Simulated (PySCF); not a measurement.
## Electronic structure of C6H15O4P (SMILES CCOP(=O)(OCC)OCC) in real space

```xyz
26

C    -1.8964    2.0049    1.4252
C    -2.1934    1.5035    0.0317
O    -1.5870    0.2314   -0.2118
P    -0.1006    0.1450   -0.8001
O     0.2932    1.1395   -1.8146
O     0.7879    0.1634    0.5492
C     2.1821    0.4719    0.4484
C     2.4232    1.9600    0.5347
O    -0.0402   -1.3630   -1.3189
C    -0.4178   -2.4604   -0.4892
C    -0.1226   -3.7390   -1.2285
H    -2.2135    1.2687    2.1785
H    -2.4344    2.9470    1.6105
H    -0.8206    2.1875    1.5597
H    -1.8472    2.2146   -0.7361
H    -3.2726    1.3475   -0.1130
H     2.6640   -0.0648    1.2795
H     2.5898    0.0660   -0.4928
H     3.5014    2.1760    0.4860
H     2.0318    2.3648    1.4803
H     1.9265    2.4649   -0.3061
H     0.1420   -2.4063    0.4601
H    -1.4903   -2.3728   -0.2497
H    -0.6844   -3.7789   -2.1731
H     0.9492   -3.8158   -1.4632
H    -0.4091   -4.6063   -0.6153
```

Geometry: PBE0-D3(BJ)/def2-SVP.

Level of theory: DFT single point, gas phase, functional wB97X (PySCF).

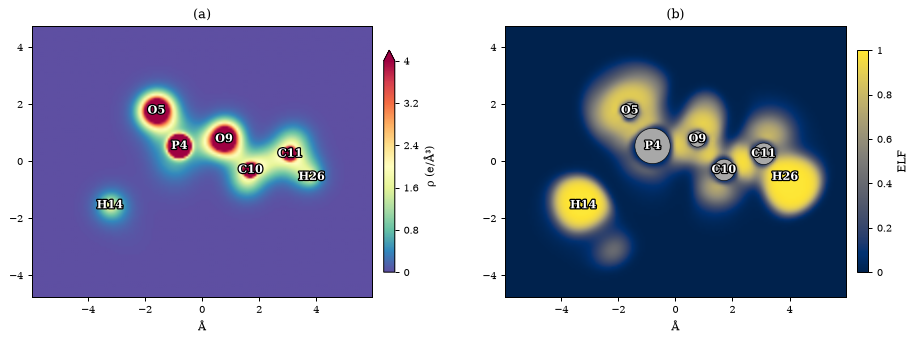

Figure 1. (a) electron density; (b) ELF on the plane of atoms P4, O9 and C10. Grey discs cover the atomic cores in the ELF map.

### What does the map show?

- Atoms in the plane: P, O, C and H.
- C–O (1.43 Å): the density is about 1.9 e/Å³ at the midpoint, with its minimum of 1.6 e/Å³ about 0.5 Å from C; the ELF peaks at about 0.90 between the atoms; a polar covalent bond.
- P–O (1.47 Å): ρ is about 1.9 e/Å³ halfway; the ELF peaks at about 0.80 between the atoms, as expected for a short, strongly polar bond.
- C–C (1.51 Å): the density is about 1.7 e/Å³ at the midpoint; the ELF peaks at about 0.95 between the atoms (a shared electron pair).
- C–H (1.10 Å): the density is about 1.9 e/Å³ at the midpoint; the ELF climbs to about 1 towards the hydrogen, as it does in any bond to H; a covalent bond by its length.
- P–O (1.60 Å): ρ is about 1.5 e/Å³ halfway; the ELF peaks at about 0.90 between the atoms (a shared but strongly polarised pair).
- The ELF also peaks beside O9 and O5, away from the bonds: lone-pair regions.

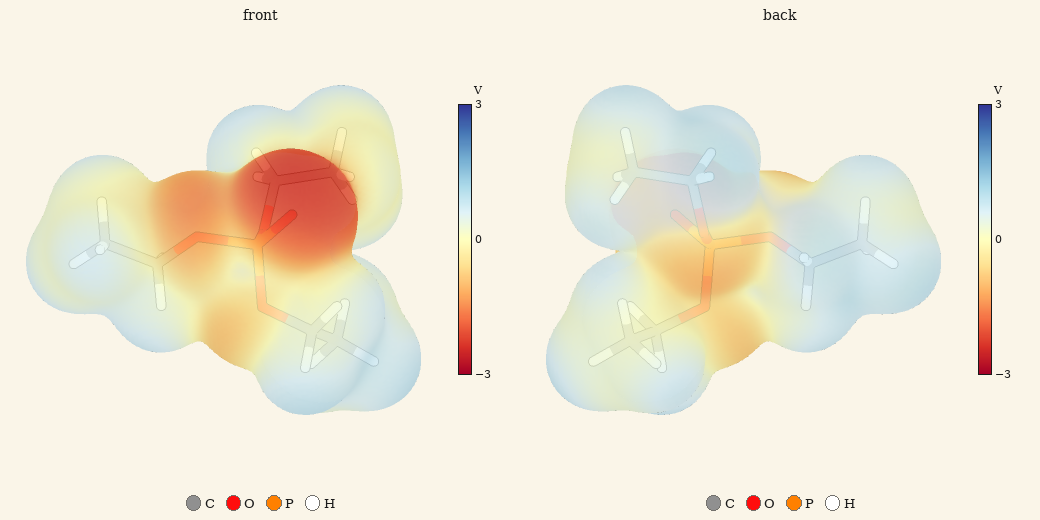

Figure 2. The molecular electrostatic potential painted on the density surface at 0.002 e/bohr³, seen from the front and from behind; red is negative and blue positive.

### Where is the surface potential most negative and most positive?

The most negative region (about −2.3 V) lies over O5, the most positive (about +0.9 V) over the C and H atoms. O5 is a likely acceptor of a hydrogen bond.

### What dipole moment does the calculation give?

Its dipole moment is 3.40 D.

Time and hardware: the PySCF run behind this (26 atoms in its input) needed 1.9 min (wall time) on one thread of Arm Neoverse N1, with a peak memory of 1.5 GiB. The host was shared with other jobs.
